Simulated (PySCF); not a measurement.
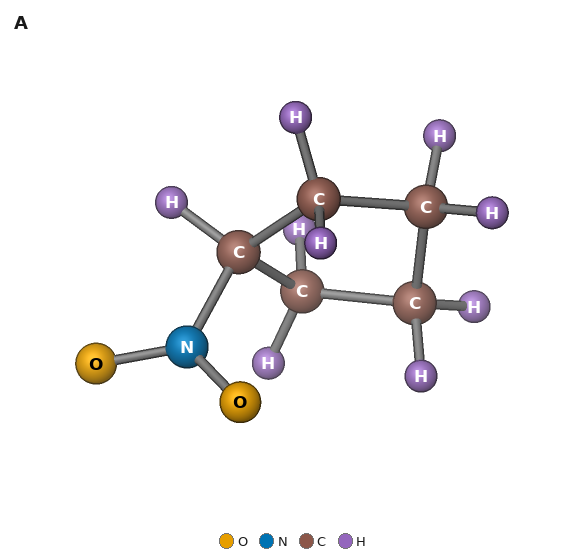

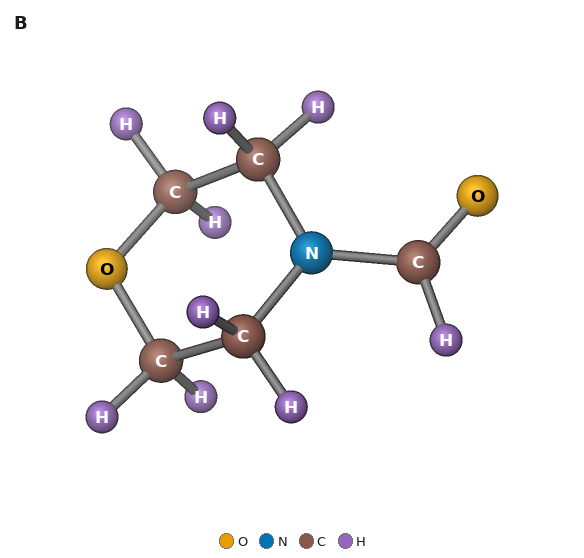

2 stationary structures of one formula. Geometries: PBE0-D3(BJ)/def2-SVP. Electronic energies: PBE0-D3(BJ)/def2-SVP (PySCF 2.14.0), without zero-point energy. No frequency run is at hand to confirm each as a minimum. Each is one conformer, not always the lowest.

Question: Are they conformers, stereoisomers or constitutional isomers?

Answer: They are constitutional isomers of C5H9NO2: A `O=[N+]([O-])C1CCCC1`, B `O=CN1CCOCC1`.

Question: Which is lowest in energy, and by how much?

Answer: B is lowest; A lies 204.8 kJ/mol above it.

Cost: of two timed runs behind this (PBE0-D3(BJ)/def2-SVP geometry optimisation), the shorter took 60 s of wall time and the longer 78 s, on one thread of Arm Neoverse V1 or Arm Neoverse V2. Shared hosts.
